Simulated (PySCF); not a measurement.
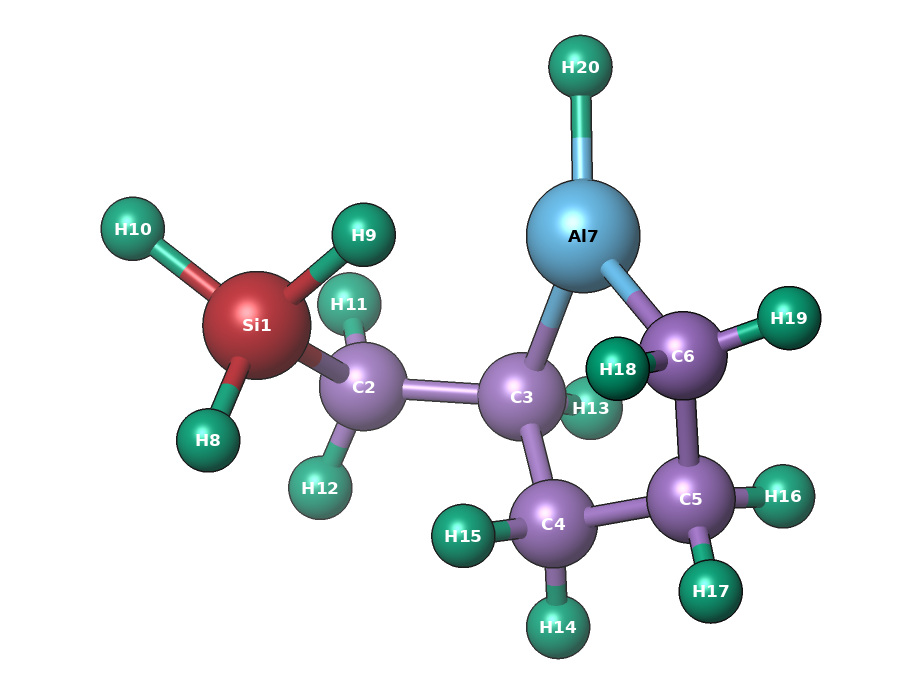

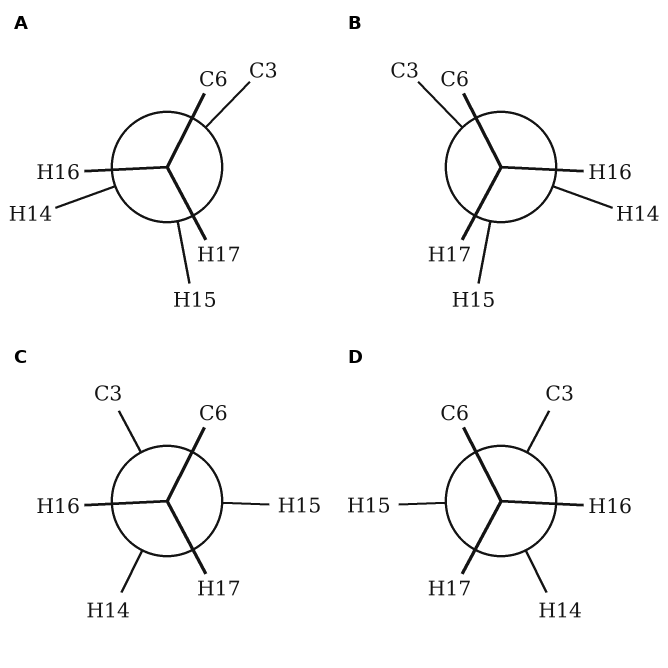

Depth is shown by fading: the farther an atom, the more it takes the colour of the background. Bonds that would overlap in a projection are set slightly apart. Computed geometry: PBE0-D3(BJ)/def2-SVP optimisation. No frequency run is at hand to confirm it as a minimum.

Q: Which Newman projection shows the view along C5–C4, with C5 in front?

A: D. The torsion angle C6–C5–C4–C3 is 55°, synclinal (gauche).

Time and hardware: the PBE0-D3(BJ)/def2-SVP geometry optimisation behind this took 2 min of wall time on one thread of Intel Xeon Platinum 8488C. Shared host.
